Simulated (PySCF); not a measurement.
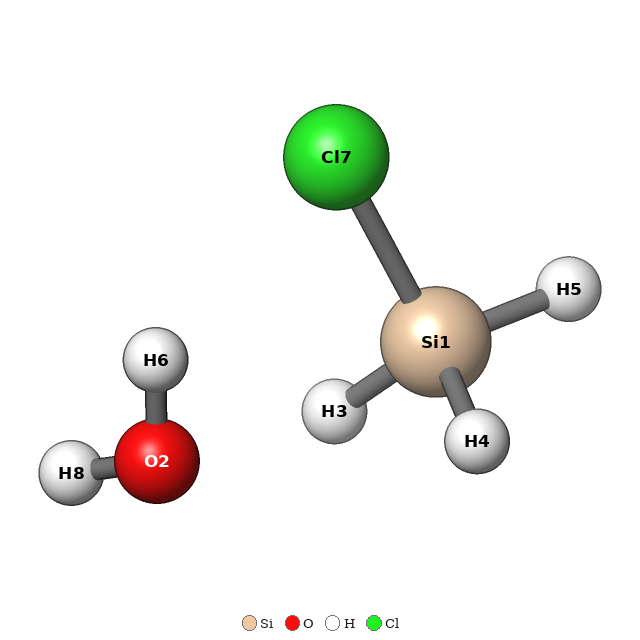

The computed structure is the end point of a PBE0-D4/def2-TZVP optimisation. No frequency run is at hand to confirm it as a minimum.

> What is the geometry at Si1?

Si1 has 4 neighbours (H3 at 1.48, H4 at 1.48, H5 at 1.48, Cl7 at 2.07 Å); the arrangement is tetrahedral.

> What is the geometry at O2?

O2 has 2 neighbours (H6 at 0.96, H8 at 0.96 Å); the arrangement is bent.

Cost: the PBE0-D4/def2-TZVP run behind this (8 atoms in its input) took 2.4 min of wall time on 4 threads of AMD EPYC 9R45. The host was shared, so the time is rough.
